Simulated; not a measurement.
# Calculations on SnH3OBrCl2

## 1. Relaxation

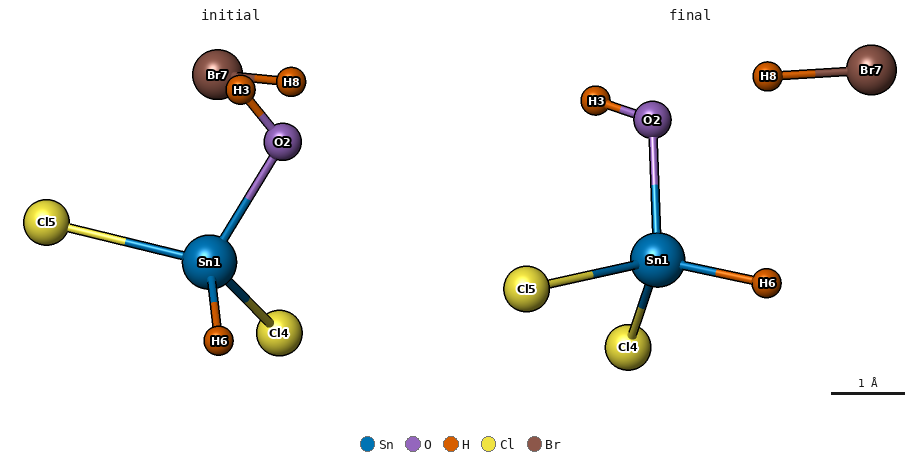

The structure of SnH3OBrCl2 before (left) and after (right) a relaxation, at one scale.

Style: ball-and-stick. Shown from a free direction.

The run was meant to prepare an end point of a later path (reaction) calculation, from a guessed geometry; whether the relaxed structure still is that end point isn't judged here.

Computed with RKS PBE0/def2-SVP.

The input:
```yaml
crystal:
  periodic: [false, false, false]
  atoms:
    - { symbol: Sn, position_ang: [-0.152525, -0.244556, -0.053326] }
    - { symbol: O, position_ang: [-0.105253, -0.23849, 1.915787] }
    - { symbol: H, position_ang: [-0.818995, 0.295399, 2.289736] }
    - { symbol: Cl, position_ang: [2.055584, -0.161596, -0.776708] }
    - { symbol: Cl, position_ang: [-1.382142, 1.600169, -0.780482] }
    - { symbol: H, position_ang: [-0.872302, -1.67237, -0.637742] }
    - { symbol: Br, position_ang: [1.560433, 2.705966, 1.612373] }
    - { symbol: H, position_ang: [1.3677, 1.364878, 2.255762] }
basis:
  gaussian: { orbitals: def2-SVP }
hamiltonian:
  xc: pbe0
relax:
  f_tol: 0.03
  max_steps: 50
```

Command:
```bash
dft run input.yaml --threads 4 --pin off --max-ram 5120MiB --backend cpu --events-out ev --progress --plain --runs-dir out
```

What changed between the two?

Answer. The energy falls by 6.74 kcal/mol in 34 geometry steps. Largest force component: 1.2 eV/Å at the start, 0.0068 eV/Å at the end. The forces were under the threshold at step 18 (counted from 0), but the run went on from there. The atom that moves furthest after the best rigid fit is Br7 (3.04 Å). By element the largest moves are Br 3.04 Å, H 2.27 Å, Cl 1.91 Å, O 1.59 Å, Sn 0.20 Å. Among the contacts that change: Br7–H8 1.500 → 1.456 Å, Sn1–O2 1.970 → 1.986 Å, Sn1–H6 1.702 → 1.691 Å, Sn1–Cl4 2.325 → 2.329 Å. Among the angles between lasting bonds that change: Cl4–Sn1–H6 108.9° → 114.4°, Cl4–Sn1–Cl5 112.0° → 106.8°, Cl5–Sn1–H6 109.5° → 113.2°. Among other motions, groups turn about Sn1–O2 by about 85°. Cost: 85 s on 4 threads of Arm Neoverse V2, with other jobs on the host, peak memory 0.37 GiB.

Limits of the set-up: the start holds two separate molecules, 2.2 Å apart at their closest, whose relative position is a soft coordinate and is computed without a dispersion correction.

## 2. Relaxation

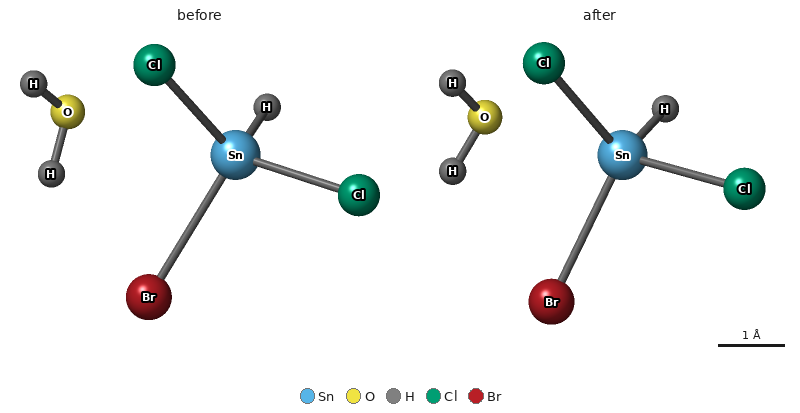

The structure of SnH$_{3}$OBrCl$_{2}$ before (left) and after (right) a relaxation, at one scale.

The picture is a ball-and-stick view, seen at a tilt.

The run was meant to prepare an end point of a later path (reaction) calculation, from a guessed geometry; whether the relaxed structure still is that end point isn't judged here.

Method: RKS PBE0/def2-SVP. (no spin polarisation; force threshold 0.03 eV/Å; at most 50 steps)

Describe what moved and what it gained.

The atom that moves furthest after the best rigid fit is the O atom (0.36 Å). By element the largest moves are O 0.36 Å, H 0.34 Å, Sn 0.25 Å, Cl 0.25 Å, Br 0.10 Å. Some distances before and after: O–Sn 3.151 → 2.549 Å, Br–Sn 2.564 → 2.500 Å, Cl–Sn 2.336 → 2.357 Å, H–O 0.983 → 0.968 Å. Among the angles between lasting bonds that change: Cl–Sn–Cl 105.2° → 100.3°, Cl–Sn–H 109.5° → 104.7°, Cl–Sn–Br 107.0° → 111.1°. The energy falls by 0.179 eV in 6 accepted moves (7 points after the start). The largest force component goes from 0.74 to 0.011 eV/Å. The line search rejected the trial step at point 3 of the run, counted from 0. The run took 20 s on 4 threads of Arm Neoverse V2, with other jobs on the host, peak memory 0.37 GiB.

Limits of the set-up: the start holds two separate molecules, 2.8 Å apart at their closest, whose relative position is a soft coordinate and is computed without a dispersion correction.

## 3. Path

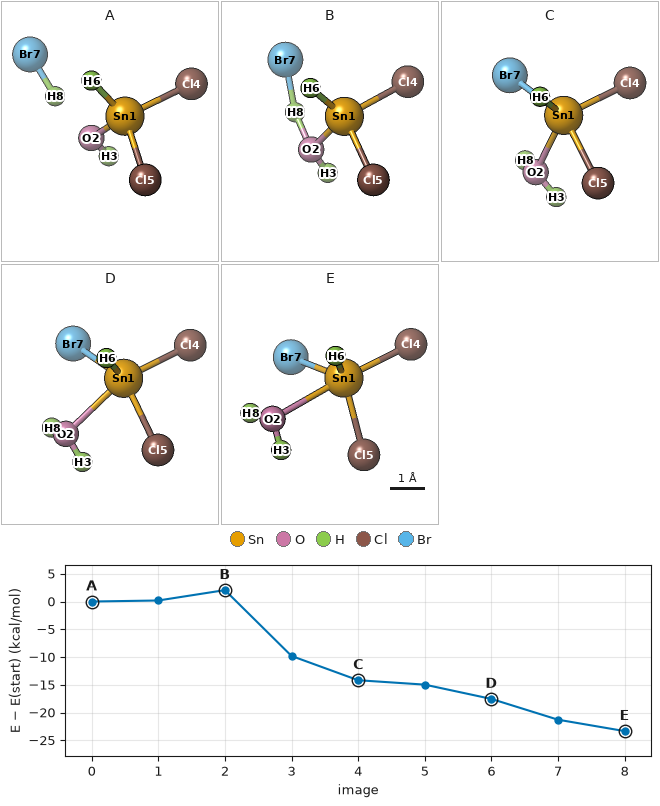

NEB run on SnH3OBrCl2. Images are numbered from 0 (start) to 8 (end). Frames A to E are images 0, 2, 4, 6, 8. Style: ball-and-stick. Shown from a free direction.

Computed with an electronic-structure code, RKS PBE0/def2-SVP. Set-up: 7 movable images; climbing image; force threshold 0.03 eV/Å; iteration limit 60; starting path through a guess of the saddle point.

> Read off the barrier and say what moves.

Breaking: Br7–H8 (1.46 → 1.59 at the top → 2.79 Å). Forming: O2–H8 (1.76 → 1.35 at the top → 0.97 Å), Sn1–Br7 (4.12 → 3.21 at the top → 2.50 Å). The highest point, image 2, lies 2.1 kcal/mol above the start and 25.4 kcal/mol above the end; the end is at −23.3 kcal/mol relative to the start. The band converged in 34 iterations. The largest component of the band force went from 61 to 0.023 eV/Å. The climbing image converged on the top of the path. Its vibrational analysis gives one imaginary mode (357i cm⁻¹), as a transition state must have.

Cost: 9.3 min on 4 threads of Arm Neoverse V2, on a shared host, peak memory 0.41 GiB.
